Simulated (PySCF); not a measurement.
NMR shielding calculation, with input and output: C₅H₁₂Si

- system: C₅H₁₂Si (vinyltrimethylsilane), SMILES C=C[Si](C)(C)C
- method: GIAO KT3/pcSseg-1 NMR shielding, non-relativistic, gas phase (PySCF 2.14.0)

The geometry comes from this level: GFN2-xTB, MD frame at 3880.5 fs, 600 K. Figures and captions count atoms from 1; the log counts them from 0 in places.

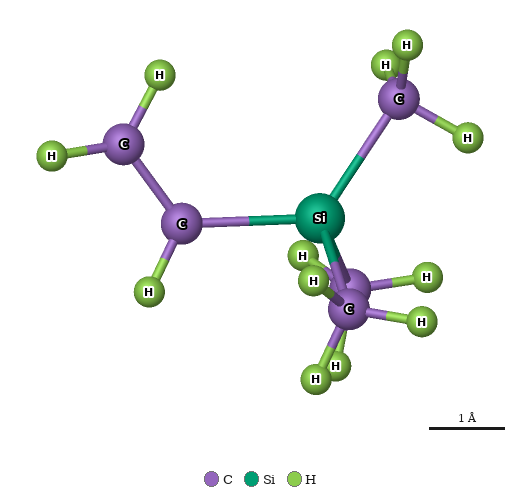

*The input geometry (ball-and-stick view, seen at an oblique angle).*

Bond lengths as drawn: C–C 1.35 Å, C–H 1.05 to 1.13 Å and C–Si 1.87 to 1.97 Å.

## The input
```
{"job": {"kind": "nmr", "xc": "KT3", "basis": "pcSseg-1", "pop": false}, "charge": 0, "multiplicity": 1}
C     -1.302878     1.610394     1.827287
C     -0.631775     1.075234     2.873501
Si    -0.023603    -0.689201     2.950273
C     -0.594717    -1.391390     4.695169
C     -0.545352    -2.125143     1.766759
C      1.852633    -0.229687     3.118340
H     -1.299294     2.673976     1.686739
H     -1.566666     0.933534     1.067962
H     -0.131610     1.801583     3.452497
H     -0.129619    -0.943747     5.521342
H     -1.631199    -1.183494     4.729104
H     -0.413404    -2.452525     4.714804
H     -0.231347    -2.117555     0.682936
H     -1.562603    -2.421714     1.944930
H      0.049321    -2.865438     2.259738
H      2.126593     0.417151     2.277588
H      2.655541    -0.935156     3.036392
H      2.009045     0.343692     3.994930
```

The first line tells a small driver script what to run in PySCF; the rest is the geometry in Å.

Hardware: 1 CPU thread, shared host.

Command:
```bash
OMP_NUM_THREADS=1 python <driver script> task.json out
```

## Log
```
coarse grid: 14496 points
cycle   1  E = -492.5602500944  dE =  1.680e-01  |g| = 7.448e-01  |ddm| = 3.699e+00
cycle   2  E = -492.4033890707  dE =  1.569e-01  |g| = 1.039e+00  |ddm| = 1.746e+00
cycle   3  E = -492.7110576265  dE = -3.077e-01  |g| = 1.450e-01  |ddm| = 1.131e+00
cycle   4  E = -492.7162207059  dE = -5.163e-03  |g| = 6.221e-02  |ddm| = 1.709e-01
cycle   5  E = -492.7172332264  dE = -1.013e-03  |g| = 1.435e-02  |ddm| = 5.471e-02
cycle   6  E = -492.7172861208  dE = -5.289e-05  |g| = 4.114e-03  |ddm| = 1.846e-02
cycle   7  E = -492.7172904218  dE = -4.301e-06  |g| = 5.453e-04  |ddm| = 4.660e-03
final grid: 132432 points
cycle   8  E = -492.7342539045  dE = -1.653e-04  |g| = 1.175e-02  |ddm| = 3.981e-02
cycle   9  E = -492.7342465697  dE =  7.335e-06  |g| = 1.018e-02  |ddm| = 1.765e-02
cycle  10  E = -492.7342645885  dE = -1.802e-05  |g| = 3.889e-03  |ddm| = 1.300e-02
cycle  11  E = -492.7342682777  dE = -3.689e-06  |g| = 1.566e-03  |ddm| = 4.116e-03
cycle  12  E = -492.7342689794  dE = -7.018e-07  |g| = 1.107e-04  |ddm| = 1.360e-03
cycle  13  E = -492.7342689818  dE = -2.325e-09  |g| = 6.186e-05  |ddm| = 1.904e-04
cycle  14  E = -492.7342689829  dE = -1.102e-09  |g| = 8.562e-06  |ddm| = 7.289e-05
cycle  15  E = -492.7342689829  dE = -2.012e-11  |g| = 2.724e-06  |ddm| = 1.448e-05
```

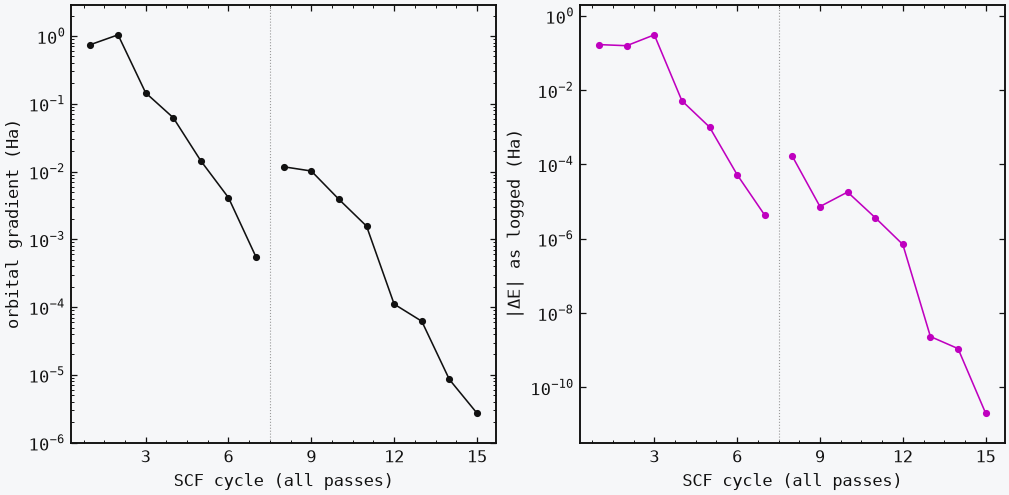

*Convergence of the self-consistent field: orbital gradient and size of the energy change against the SCF cycle. The dotted line marks the change from a coarse to the final integration grid.*

The first 7 cycles use a coarse grid, the final grid takes over at cycle 8, and the field converges after 15 cycles in all.

```
converged SCF energy = -492.7342689829

GIAO shielding tensors (ppm)
atom      isotropic    diamagn.    paramagn.     s11        s22        s33       span
  0 C       52.939     262.563    -209.624    -71.338     66.576    163.578    234.916
  1 C       36.725     268.455    -231.731    -90.237     34.546    165.865    256.102
  2 Si     367.820     881.995    -514.175    337.174    366.321    399.965     62.791
  3 C      184.431     252.449     -68.018    173.710    186.541    193.042     19.332
  4 C      184.036     250.529     -66.493    175.781    179.730    196.597     20.816
  5 C      184.526     256.655     -72.128    175.722    181.215    196.643     20.921
  6 H       25.356      32.508      -7.152     21.053     25.208     29.805      8.752
  7 H       26.017      39.398     -13.380     20.925     25.266     31.860     10.935
  8 H       25.474      34.208      -8.734     20.878     26.104     29.441      8.563
  9 H       32.569      28.740       3.829     28.167     30.101     39.439     11.271
 10 H       32.336      29.479       2.857     28.593     30.286     38.130      9.537
 11 H       32.211      28.207       4.004     27.778     30.836     38.019     10.241
 12 H       30.191      33.960      -3.769     26.103     26.720     37.749     11.647
 13 H       31.325      31.433      -0.108     27.144     29.375     37.457     10.313
 14 H       31.971      30.717       1.254     27.646     31.277     36.989      9.342
 15 H       31.769      37.715      -5.946     27.623     29.964     37.721     10.099
 16 H       31.956      32.503      -0.547     27.799     28.711     39.358     11.559
 17 H       32.353      31.854       0.499     28.188     30.108     38.762     10.575
```

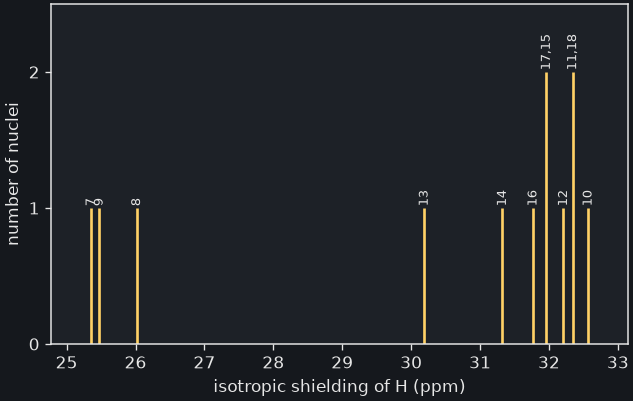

*Isotropic shieldings of the hydrogen nuclei in this fixed geometry, labelled by atom number; shielding grows to the right, so chemical shift grows to the left.*

The least shielded is H7 (25.4 ppm), the most shielded H10 (32.6 ppm).

## Results in brief

| quantity | value |
| --- | --- |
| outcome | converged |
| total energy | −492.734269 hartree |
| HOMO | −6.28 eV |
| LUMO | −1.16 eV |
| dipole moment | 0.83 D |
| isotropic shielding, C | 36.7 to 184.5 ppm |
| isotropic shielding, Si | 367.8 ppm |
| isotropic shielding, H | 25.4 to 32.6 ppm |
| wall time | 49 s |
| peak memory | 0.68 GiB |

Hardware: one thread of Arm Neoverse N1. The machine was shared with other jobs.
